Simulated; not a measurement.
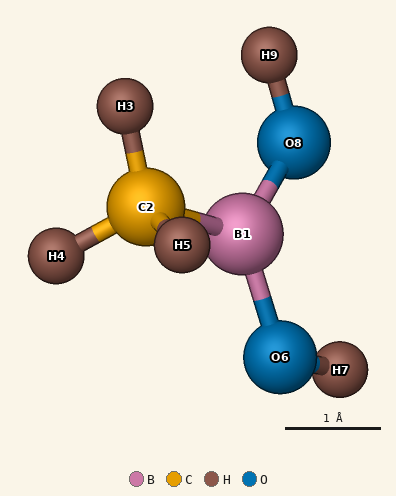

Fig. 1: The starting structure (ball-and-stick view, seen at a tilt; atoms are numbered from 1 in the order of the input). Bond lengths as drawn: B–C 1.57 Å, B–O 1.38 to 1.39 Å, C–H 1.10 Å and H–O 0.97 Å.

# Molecular dynamics, with input and output: CH5BO2 (part 1 of 6)

The run: molecular dynamics of CH5BO2. Method and program: RKS B3LYP-D4/6-31G.

It belongs to a series of runs on one base structure; here: dynamics from the start. Figures and captions count atoms from 1; the log counts them from 0 in places.

**The input**
```yaml
crystal:
  periodic: [false, false, false]
  atoms:
    - { symbol: B, position_ang: [0.094877, -0.258168, 0.094127] }
    - { symbol: C, position_ang: [-0.051705, -0.007031, 1.637139] }
    - { symbol: H, position_ang: [-1.088266, -0.023189, 1.994134] }
    - { symbol: H, position_ang: [0.510743, -0.764798, 2.198078] }
    - { symbol: H, position_ang: [0.385229, 0.963185, 1.904539] }
    - { symbol: O, position_ang: [1.352281, -0.193592, -0.474932] }
    - { symbol: H, position_ang: [1.395449, -0.360075, -1.434316] }
    - { symbol: O, position_ang: [-0.956265, -0.551651, -0.771857] }
    - { symbol: H, position_ang: [-1.852243, -0.603281, -0.401813] }
basis:
  gaussian: { orbitals: "6-31G" }
hamiltonian:
  xc: b3lyp
  dispersion: d4
md:
  timestep: 0.5
  n_steps: 500
  ensemble: nvt_nose_hoover
  temperature: 500.0
  initial_velocities: maxwell_boltzmann
  seed: 918155
  nose_hoover: { tau: 50.0, chain_length: 1 }
```

Hardware: 1 thread of Intel Xeon (Granite Rapids), 32 GiB of memory available, shared host.

Launch command:
```bash
dft run input.yaml --threads 1 --pin off --max-ram 2048MiB --backend cpu --events-out ev --progress --plain --runs-dir out
```

**The program's output**
```
Engine: dft, x86_64-unknown-linux-gnu
Functional definition: B3LYP
  parameter a0 = 0.2
  parameter ax = 0.72
  parameter ac = 0.81
  exchange = (1 - a0 - ax)*slater_x + ax*b88_x + a0*exact_x
  correlation = (1 - ac)*vwn_rpa_c + ac*lyp_c
623 factors; integrals over basis functions are off by at most 1.7e-4 eV
mean field evaluation 1: about -5881.1491 eV, gradient 6.9e1 eV
mean field evaluation 2: about -5873.2725 eV, gradient 9.5e1 eV
mean field evaluation 4: about -5890.3028 eV, gradient 2.1e0 eV
mean field evaluation 8: about -5890.3027 eV, gradient 1.6e-1 eV
mean field -5890.30273048 eV, -216.4646327547 hartree, gradient 2.7e-5 eV, S^2 0.000000; 0 other end points of the search recorded, 0 dependent functions left out
the calculation of the forces begins
reference -5890.30290697 eV, -216.4646392403 hartree; 16, 16 occupied and 30, 30 virtual orbitals, 623 factors
md step     0: t =     0.00 fs  T =   500.0 K  F+E_penalty+E_count = -5890.49017216 eV  E_kin = 0.452410 eV  conserved = -5890.03776216 eV  (23 SCF iters)
these checks for a lower state are left out or cut short: starts, cluster_reference, orbital_swaps, neighbouring_geometries, increment
623 factors; integrals over basis functions are off by at most 1.7e-4 eV
mean field evaluation 16: about -5890.3080 eV, gradient 1.9e-3 eV
mean field -5890.29760911 eV, -216.4644445478 hartree, gradient 2.6e-5 eV, S^2 0.000000; 0 other end points of the search recorded, 0 dependent functions left out
the calculation of the forces begins
reference -5890.29778548 eV, -216.4644510292 hartree; 16, 16 occupied and 30, 30 virtual orbitals, 623 factors
md step     1: t =     0.50 fs  T =   494.5 K  F+E_penalty+E_count = -5890.48516397 eV  E_kin = 0.447444 eV  conserved = -5890.03771973 eV  (25 SCF iters, 3 dispersion substeps)
[... from here on the SCF iterations and repeated set-up lines of each step are left out, up to the last step ...]
md step     2: t =     1.00 fs  T =   478.8 K  F+E_penalty+E_count = -5890.47085451 eV  E_kin = 0.433238 eV  conserved = -5890.03761767 eV  (26 SCF iters, 3 dispersion substeps)
md step     3: t =     1.50 fs  T =   454.6 K  F+E_penalty+E_count = -5890.44883161 eV  E_kin = 0.411355 eV  conserved = -5890.03748260 eV  (26 SCF iters, 3 dispersion substeps)
md step     4: t =     2.00 fs  T =   424.3 K  F+E_penalty+E_count = -5890.42121718 eV  E_kin = 0.383889 eV  conserved = -5890.03734678 eV  (25 SCF iters, 3 dispersion substeps)
md step     5: t =     2.50 fs  T =   390.1 K  F+E_penalty+E_count = -5890.39016903 eV  E_kin = 0.352974 eV  conserved = -5890.03723557 eV  (23 SCF iters, 3 dispersion substeps)
md step     6: t =     3.00 fs  T =   354.1 K  F+E_penalty+E_count = -5890.35748599 eV  E_kin = 0.320403 eV  conserved = -5890.03715830 eV  (24 SCF iters, 3 dispersion substeps)
md step     7: t =     3.50 fs  T =   317.7 K  F+E_penalty+E_count = -5890.32445369 eV  E_kin = 0.287472 eV  conserved = -5890.03710728 eV  (23 SCF iters, 3 dispersion substeps)
md step     8: t =     4.00 fs  T =   281.9 K  F+E_penalty+E_count = -5890.29195041 eV  E_kin = 0.255074 eV  conserved = -5890.03706479 eV  (24 SCF iters, 3 dispersion substeps)
md step     9: t =     4.50 fs  T =   247.5 K  F+E_penalty+E_count = -5890.26071005 eV  E_kin = 0.223962 eV  conserved = -5890.03701365 eV  (25 SCF iters, 3 dispersion substeps)
md step    10: t =     5.00 fs  T =   215.5 K  F+E_penalty+E_count = -5890.23158067 eV  E_kin = 0.194989 eV  conserved = -5890.03694623 eV  (25 SCF iters, 3 dispersion substeps)
md step    11: t =     5.50 fs  T =   187.0 K  F+E_penalty+E_count = -5890.20564271 eV  E_kin = 0.169227 eV  conserved = -5890.03686747 eV  (23 SCF iters, 3 dispersion substeps)
md step    12: t =     6.00 fs  T =   163.5 K  F+E_penalty+E_count = -5890.18413662 eV  E_kin = 0.147901 eV  conserved = -5890.03679218 eV  (23 SCF iters, 3 dispersion substeps)
md step    13: t =     6.50 fs  T =   146.1 K  F+E_penalty+E_count = -5890.16823912 eV  E_kin = 0.132169 eV  conserved = -5890.03673845 eV  (23 SCF iters, 3 dispersion substeps)
md step    14: t =     7.00 fs  T =   135.8 K  F+E_penalty+E_count = -5890.15878414 eV  E_kin = 0.122851 eV  conserved = -5890.03672105 eV  (23 SCF iters, 3 dispersion substeps)
md step    15: t =     7.50 fs  T =   132.8 K  F+E_penalty+E_count = -5890.15603290 eV  E_kin = 0.120205 eV  conserved = -5890.03674690 eV  (23 SCF iters, 3 dispersion substeps)
md step    16: t =     8.00 fs  T =   136.8 K  F+E_penalty+E_count = -5890.15956568 eV  E_kin = 0.123822 eV  conserved = -5890.03681342 eV  (22 SCF iters, 3 dispersion substeps)
md step    17: t =     8.50 fs  T =   146.6 K  F+E_penalty+E_count = -5890.16831869 eV  E_kin = 0.132654 eV  conserved = -5890.03691076 eV  (22 SCF iters, 3 dispersion substeps)
md step    18: t =     9.00 fs  T =   160.4 K  F+E_penalty+E_count = -5890.18073880 eV  E_kin = 0.145170 eV  conserved = -5890.03702489 eV  (23 SCF iters, 3 dispersion substeps)
md step    19: t =     9.50 fs  T =   176.4 K  F+E_penalty+E_count = -5890.19500606 eV  E_kin = 0.159574 eV  conserved = -5890.03714067 eV  (24 SCF iters, 3 dispersion substeps)
md step    20: t =    10.00 fs  T =   192.3 K  F+E_penalty+E_count = -5890.20927507 eV  E_kin = 0.174037 eV  conserved = -5890.03724350 eV  (23 SCF iters, 3 dispersion substeps)
md step    21: t =    10.50 fs  T =   206.6 K  F+E_penalty+E_count = -5890.22190606 eV  E_kin = 0.186935 eV  conserved = -5890.03732082 eV  (22 SCF iters, 3 dispersion substeps)
md step    22: t =    11.00 fs  T =   217.8 K  F+E_penalty+E_count = -5890.23166715 eV  E_kin = 0.197043 eV  conserved = -5890.03736244 eV  (28 SCF iters, 3 dispersion substeps)
md step    23: t =    11.50 fs  T =   225.1 K  F+E_penalty+E_count = -5890.23788989 eV  E_kin = 0.203692 eV  conserved = -5890.03736368 eV  (26 SCF iters, 3 dispersion substeps)
md step    24: t =    12.00 fs  T =   228.6 K  F+E_penalty+E_count = -5890.24053892 eV  E_kin = 0.206838 eV  conserved = -5890.03732781 eV  (26 SCF iters, 3 dispersion substeps)
md step    25: t =    12.50 fs  T =   228.8 K  F+E_penalty+E_count = -5890.24015718 eV  E_kin = 0.207004 eV  conserved = -5890.03726706 eV  (21 SCF iters, 3 dispersion substeps)
md step    26: t =    13.00 fs  T =   226.7 K  F+E_penalty+E_count = -5890.23767763 eV  E_kin = 0.205100 eV  conserved = -5890.03719884 eV  (21 SCF iters, 3 dispersion substeps)
md step    27: t =    13.50 fs  T =   223.4 K  F+E_penalty+E_count = -5890.23415517 eV  E_kin = 0.202161 eV  conserved = -5890.03713944 eV  (22 SCF iters, 3 dispersion substeps)
md step    28: t =    14.00 fs  T =   220.0 K  F+E_penalty+E_count = -5890.23051777 eV  E_kin = 0.199104 eV  conserved = -5890.03709736 eV  (22 SCF iters, 3 dispersion substeps)
md step    29: t =    14.50 fs  T =   217.3 K  F+E_penalty+E_count = -5890.22743319 eV  E_kin = 0.196598 eV  conserved = -5890.03707160 eV  (22 SCF iters, 3 dispersion substeps)
md step    30: t =    15.00 fs  T =   215.6 K  F+E_penalty+E_count = -5890.22531911 eV  E_kin = 0.195070 eV  conserved = -5890.03705503 eV  (22 SCF iters, 3 dispersion substeps)
md step    31: t =    15.50 fs  T =   215.3 K  F+E_penalty+E_count = -5890.22444774 eV  E_kin = 0.194802 eV  conserved = -5890.03704032 eV  (22 SCF iters, 3 dispersion substeps)
md step    32: t =    16.00 fs  T =   216.7 K  F+E_penalty+E_count = -5890.22505688 eV  E_kin = 0.196040 eV  conserved = -5890.03702421 eV  (28 SCF iters, 3 dispersion substeps)
md step    33: t =    16.50 fs  T =   220.0 K  F+E_penalty+E_count = -5890.22740259 eV  E_kin = 0.199043 eV  conserved = -5890.03700820 eV  (28 SCF iters, 3 dispersion substeps)
md step    34: t =    17.00 fs  T =   225.5 K  F+E_penalty+E_count = -5890.23173781 eV  E_kin = 0.204067 eV  conserved = -5890.03699733 eV  (28 SCF iters, 3 dispersion substeps)
md step    35: t =    17.50 fs  T =   233.5 K  F+E_penalty+E_count = -5890.23823680 eV  E_kin = 0.211286 eV  conserved = -5890.03699801 eV  (27 SCF iters, 3 dispersion substeps)
md step    36: t =    18.00 fs  T =   243.9 K  F+E_penalty+E_count = -5890.24689310 eV  E_kin = 0.220696 eV  conserved = -5890.03701658 eV  (27 SCF iters, 3 dispersion substeps)
md step    37: t =    18.50 fs  T =   256.4 K  F+E_penalty+E_count = -5890.25741140 eV  E_kin = 0.232005 eV  conserved = -5890.03705874 eV  (27 SCF iters, 3 dispersion substeps)
md step    38: t =    19.00 fs  T =   270.3 K  F+E_penalty+E_count = -5890.26911208 eV  E_kin = 0.244537 eV  conserved = -5890.03712769 eV  (28 SCF iters, 3 dispersion substeps)
md step    39: t =    19.50 fs  T =   284.2 K  F+E_penalty+E_count = -5890.28087997 eV  E_kin = 0.257182 eV  conserved = -5890.03722105 eV  (24 SCF iters, 3 dispersion substeps)
md step    40: t =    20.00 fs  T =   296.7 K  F+E_penalty+E_count = -5890.29120167 eV  E_kin = 0.268434 eV  conserved = -5890.03732915 eV  (28 SCF iters, 3 dispersion substeps)
md step    41: t =    20.50 fs  T =   305.6 K  F+E_penalty+E_count = -5890.29832340 eV  E_kin = 0.276551 eV  conserved = -5890.03743434 eV  (28 SCF iters, 3 dispersion substeps)
md step    42: t =    21.00 fs  T =   309.3 K  F+E_penalty+E_count = -5890.30053233 eV  E_kin = 0.279824 eV  conserved = -5890.03751432 eV  (28 SCF iters, 3 dispersion substeps)
md step    43: t =    21.50 fs  T =   306.1 K  F+E_penalty+E_count = -5890.29651247 eV  E_kin = 0.276938 eV  conserved = -5890.03754707 eV  (28 SCF iters, 3 dispersion substeps)
md step    44: t =    22.00 fs  T =   295.4 K  F+E_penalty+E_count = -5890.28568870 eV  E_kin = 0.267304 eV  conserved = -5890.03751875 eV  (28 SCF iters, 3 dispersion substeps)
md step    45: t =    22.50 fs  T =   277.7 K  F+E_penalty+E_count = -5890.26844666 eV  E_kin = 0.251280 eV  conserved = -5890.03742914 eV  (28 SCF iters, 3 dispersion substeps)
md step    46: t =    23.00 fs  T =   254.4 K  F+E_penalty+E_count = -5890.24613873 eV  E_kin = 0.230176 eV  conserved = -5890.03729377 eV  (28 SCF iters, 3 dispersion substeps)
md step    47: t =    23.50 fs  T =   227.7 K  F+E_penalty+E_count = -5890.22084401 eV  E_kin = 0.206024 eV  conserved = -5890.03714003 eV  (22 SCF iters, 3 dispersion substeps)
md step    48: t =    24.00 fs  T =   200.2 K  F+E_penalty+E_count = -5890.19494358 eV  E_kin = 0.181165 eV  conserved = -5890.03699809 eV  (22 SCF iters, 3 dispersion substeps)
md step    49: t =    24.50 fs  T =   174.4 K  F+E_penalty+E_count = -5890.17065385 eV  E_kin = 0.157792 eV  conserved = -5890.03688938 eV  (22 SCF iters, 3 dispersion substeps)
md step    50: t =    25.00 fs  T =   152.1 K  F+E_penalty+E_count = -5890.14968835 eV  E_kin = 0.137619 eV  conserved = -5890.03681991 eV  (22 SCF iters, 3 dispersion substeps)
md step    51: t =    25.50 fs  T =   134.6 K  F+E_penalty+E_count = -5890.13315441 eV  E_kin = 0.121777 eV  conserved = -5890.03678098 eV  (23 SCF iters, 3 dispersion substeps)
md step    52: t =    26.00 fs  T =   122.6 K  F+E_penalty+E_count = -5890.12167702 eV  E_kin = 0.110926 eV  conserved = -5890.03675677 eV  (23 SCF iters, 3 dispersion substeps)
md step    53: t =    26.50 fs  T =   116.6 K  F+E_penalty+E_count = -5890.11563732 eV  E_kin = 0.105486 eV  conserved = -5890.03673407 eV  (21 SCF iters, 3 dispersion substeps)
md step    54: t =    27.00 fs  T =   117.0 K  F+E_penalty+E_count = -5890.11537861 eV  E_kin = 0.105832 eV  conserved = -5890.03670888 eV  (22 SCF iters, 3 dispersion substeps)
md step    55: t =    27.50 fs  T =   124.2 K  F+E_penalty+E_count = -5890.12127552 eV  E_kin = 0.112366 eV  conserved = -5890.03668731 eV  (23 SCF iters, 3 dispersion substeps)
md step    56: t =    28.00 fs  T =   138.6 K  F+E_penalty+E_count = -5890.13364738 eV  E_kin = 0.125432 eV  conserved = -5890.03668188 eV  (23 SCF iters, 3 dispersion substeps)
md step    57: t =    28.50 fs  T =   160.4 K  F+E_penalty+E_count = -5890.15257135 eV  E_kin = 0.145136 eV  conserved = -5890.03670485 eV  (23 SCF iters, 3 dispersion substeps)
md step    58: t =    29.00 fs  T =   189.2 K  F+E_penalty+E_count = -5890.17768925 eV  E_kin = 0.171155 eV  conserved = -5890.03676359 eV  (22 SCF iters, 3 dispersion substeps)
md step    59: t =    29.50 fs  T =   223.9 K  F+E_penalty+E_count = -5890.20808550 eV  E_kin = 0.202614 eV  conserved = -5890.03685835 eV  (25 SCF iters, 3 dispersion substeps)
md step    60: t =    30.00 fs  T =   263.1 K  F+E_penalty+E_count = -5890.24227416 eV  E_kin = 0.238067 eV  conserved = -5890.03698257 eV  (28 SCF iters, 3 dispersion substeps)
md step    61: t =    30.50 fs  T =   304.6 K  F+E_penalty+E_count = -5890.27829204 eV  E_kin = 0.275586 eV  conserved = -5890.03712498 eV  (28 SCF iters, 3 dispersion substeps)
md step    62: t =    31.00 fs  T =   345.8 K  F+E_penalty+E_count = -5890.31387129 eV  E_kin = 0.312924 eV  conserved = -5890.03727130 eV  (28 SCF iters, 3 dispersion substeps)
md step    63: t =    31.50 fs  T =   384.3 K  F+E_penalty+E_count = -5890.34666381 eV  E_kin = 0.347742 eV  conserved = -5890.03740538 eV  (27 SCF iters, 3 dispersion substeps)
md step    64: t =    32.00 fs  T =   417.6 K  F+E_penalty+E_count = -5890.37449531 eV  E_kin = 0.377856 eV  conserved = -5890.03751125 eV  (27 SCF iters, 3 dispersion substeps)
md step    65: t =    32.50 fs  T =   443.7 K  F+E_penalty+E_count = -5890.39562027 eV  E_kin = 0.401496 eV  conserved = -5890.03757500 eV  (27 SCF iters, 3 dispersion substeps)
md step    66: t =    33.00 fs  T =   461.4 K  F+E_penalty+E_count = -5890.40893899 eV  E_kin = 0.417519 eV  conserved = -5890.03758899 eV  (27 SCF iters, 3 dispersion substeps)
md step    67: t =    33.50 fs  T =   470.3 K  F+E_penalty+E_count = -5890.41411959 eV  E_kin = 0.425540 eV  conserved = -5890.03755459 eV  (27 SCF iters, 3 dispersion substeps)
md step    68: t =    34.00 fs  T =   470.7 K  F+E_penalty+E_count = -5890.41158012 eV  E_kin = 0.425911 eV  conserved = -5890.03748283 eV  (27 SCF iters, 3 dispersion substeps)
md step    69: t =    34.50 fs  T =   463.7 K  F+E_penalty+E_count = -5890.40232433 eV  E_kin = 0.419571 eV  conserved = -5890.03739096 eV  (27 SCF iters, 3 dispersion substeps)
md step    70: t =    35.00 fs  T =   450.7 K  F+E_penalty+E_count = -5890.38768491 eV  E_kin = 0.407797 eV  conserved = -5890.03729565 eV  (27 SCF iters, 3 dispersion substeps)
md step    71: t =    35.50 fs  T =   433.2 K  F+E_penalty+E_count = -5890.36907303 eV  E_kin = 0.391958 eV  conserved = -5890.03720705 eV  (26 SCF iters, 3 dispersion substeps)
md step    72: t =    36.00 fs  T =   412.6 K  F+E_penalty+E_count = -5890.34782231 eV  E_kin = 0.373368 eV  conserved = -5890.03712697 eV  (27 SCF iters, 3 dispersion substeps)
md step    73: t =    36.50 fs  T =   390.4 K  F+E_penalty+E_count = -5890.32515404 eV  E_kin = 0.353236 eV  conserved = -5890.03705256 eV  (26 SCF iters, 3 dispersion substeps)
md step    74: t =    37.00 fs  T =   367.7 K  F+E_penalty+E_count = -5890.30221488 eV  E_kin = 0.332707 eV  conserved = -5890.03698101 eV  (27 SCF iters, 3 dispersion substeps)
md step    75: t =    37.50 fs  T =   345.8 K  F+E_penalty+E_count = -5890.28011133 eV  E_kin = 0.312890 eV  conserved = -5890.03691375 eV  (27 SCF iters, 3 dispersion substeps)
md step    76: t =    38.00 fs  T =   325.8 K  F+E_penalty+E_count = -5890.25988633 eV  E_kin = 0.294830 eV  conserved = -5890.03685607 eV  (27 SCF iters, 3 dispersion substeps)
md step    77: t =    38.50 fs  T =   308.8 K  F+E_penalty+E_count = -5890.24243755 eV  E_kin = 0.279434 eV  conserved = -5890.03681468 eV  (27 SCF iters, 3 dispersion substeps)
md step    78: t =    39.00 fs  T =   295.5 K  F+E_penalty+E_count = -5890.22841186 eV  E_kin = 0.267363 eV  conserved = -5890.03679526 eV  (24 SCF iters, 3 dispersion substeps)
md step    79: t =    39.50 fs  T =   286.2 K  F+E_penalty+E_count = -5890.21811379 eV  E_kin = 0.258944 eV  conserved = -5890.03680077 eV  (26 SCF iters, 3 dispersion substeps)
md step    80: t =    40.00 fs  T =   280.8 K  F+E_penalty+E_count = -5890.21145231 eV  E_kin = 0.254112 eV  conserved = -5890.03683137 eV  (26 SCF iters, 3 dispersion substeps)
md step    81: t =    40.50 fs  T =   278.9 K  F+E_penalty+E_count = -5890.20793247 eV  E_kin = 0.252396 eV  conserved = -5890.03688431 eV  (26 SCF iters, 3 dispersion substeps)
md step    82: t =    41.00 fs  T =   279.6 K  F+E_penalty+E_count = -5890.20669292 eV  E_kin = 0.252963 eV  conserved = -5890.03695429 eV  (26 SCF iters, 3 dispersion substeps)
md step    83: t =    41.50 fs  T =   281.5 K  F+E_penalty+E_count = -5890.20658891 eV  E_kin = 0.254687 eV  conserved = -5890.03703292 eV  (26 SCF iters, 3 dispersion substeps)
md step    84: t =    42.00 fs  T =   283.2 K  F+E_penalty+E_count = -5890.20632619 eV  E_kin = 0.256290 eV  conserved = -5890.03710852 eV  (25 SCF iters, 3 dispersion substeps)
md step    85: t =    42.50 fs  T =   283.5 K  F+E_penalty+E_count = -5890.20464847 eV  E_kin = 0.256525 eV  conserved = -5890.03716651 eV  (26 SCF iters, 3 dispersion substeps)
md step    86: t =    43.00 fs  T =   281.2 K  F+E_penalty+E_count = -5890.20056941 eV  E_kin = 0.254406 eV  conserved = -5890.03719222 eV  (26 SCF iters, 3 dispersion substeps)
md step    87: t =    43.50 fs  T =   275.7 K  F+E_penalty+E_count = -5890.19360807 eV  E_kin = 0.249442 eV  conserved = -5890.03717486 eV  (26 SCF iters, 3 dispersion substeps)
md step    88: t =    44.00 fs  T =   267.2 K  F+E_penalty+E_count = -5890.18395690 eV  E_kin = 0.241804 eV  conserved = -5890.03711387 eV  (22 SCF iters, 3 dispersion substeps)
md step    89: t =    44.50 fs  T =   256.8 K  F+E_penalty+E_count = -5890.17249271 eV  E_kin = 0.232339 eV  conserved = -5890.03702187 eV  (22 SCF iters, 3 dispersion substeps)
md step    90: t =    45.00 fs  T =   245.8 K  F+E_penalty+E_count = -5890.16058401 eV  E_kin = 0.222381 eV  conserved = -5890.03692243 eV  (22 SCF iters, 3 dispersion substeps)
md step    91: t =    45.50 fs  T =   235.9 K  F+E_penalty+E_count = -5890.14973289 eV  E_kin = 0.213407 eV  conserved = -5890.03684083 eV  (22 SCF iters, 3 dispersion substeps)
md step    92: t =    46.00 fs  T =   228.4 K  F+E_penalty+E_count = -5890.14118638 eV  E_kin = 0.206661 eV  conserved = -5890.03679334 eV  (22 SCF iters, 3 dispersion substeps)
md step    93: t =    46.50 fs  T =   224.2 K  F+E_penalty+E_count = -5890.13568033 eV  E_kin = 0.202899 eV  conserved = -5890.03678115 eV  (22 SCF iters, 3 dispersion substeps)
md step    94: t =    47.00 fs  T =   223.6 K  F+E_penalty+E_count = -5890.13341201 eV  E_kin = 0.202356 eV  conserved = -5890.03679152 eV  (22 SCF iters, 3 dispersion substeps)
md step    95: t =    47.50 fs  T =   226.5 K  F+E_penalty+E_count = -5890.13421981 eV  E_kin = 0.204915 eV  conserved = -5890.03680716 eV  (28 SCF iters, 3 dispersion substeps)
md step    96: t =    48.00 fs  T =   232.5 K  F+E_penalty+E_count = -5890.13784553 eV  E_kin = 0.210358 eV  conserved = -5890.03681448 eV  (27 SCF iters, 3 dispersion substeps)
md step    97: t =    48.50 fs  T =   241.6 K  F+E_penalty+E_count = -5890.14414497 eV  E_kin = 0.218570 eV  conserved = -5890.03680905 eV  (26 SCF iters, 3 dispersion substeps)
md step    98: t =    49.00 fs  T =   253.8 K  F+E_penalty+E_count = -5890.15316299 eV  E_kin = 0.229617 eV  conserved = -5890.03679565 eV  (23 SCF iters, 3 dispersion substeps)
md step    99: t =    49.50 fs  T =   269.3 K  F+E_penalty+E_count = -5890.16506623 eV  E_kin = 0.243684 eV  conserved = -5890.03678470 eV  (26 SCF iters, 3 dispersion substeps)
md step   100: t =    50.00 fs  T =   288.4 K  F+E_penalty+E_count = -5890.17997980 eV  E_kin = 0.260911 eV  conserved = -5890.03678881 eV  (26 SCF iters, 3 dispersion substeps)
md step   101: t =    50.50 fs  T =   310.8 K  F+E_penalty+E_count = -5890.19778713 eV  E_kin = 0.281201 eV  conserved = -5890.03681913 eV  (26 SCF iters, 3 dispersion substeps)
md step   102: t =    51.00 fs  T =   336.0 K  F+E_penalty+E_count = -5890.21794962 eV  E_kin = 0.304035 eV  conserved = -5890.03688243 eV  (27 SCF iters, 3 dispersion substeps)
md step   103: t =    51.50 fs  T =   362.9 K  F+E_penalty+E_count = -5890.23939413 eV  E_kin = 0.328359 eV  conserved = -5890.03697871 eV  (25 SCF iters, 3 dispersion substeps)
md step   104: t =    52.00 fs  T =   389.7 K  F+E_penalty+E_count = -5890.26051052 eV  E_kin = 0.352578 eV  conserved = -5890.03709956 eV  (26 SCF iters, 3 dispersion substeps)
md step   105: t =    52.50 fs  T =   414.1 K  F+E_penalty+E_count = -5890.27928907 eV  E_kin = 0.374687 eV  conserved = -5890.03722738 eV  (26 SCF iters, 3 dispersion substeps)
```

The B3LYP-D4/6-31G dynamics run behind this (9 atoms in its input) needed 7.3 min on one thread of Intel Xeon 6975P-C (Granite Rapids). The machine was shared, so the time is rough. The program was a development build.
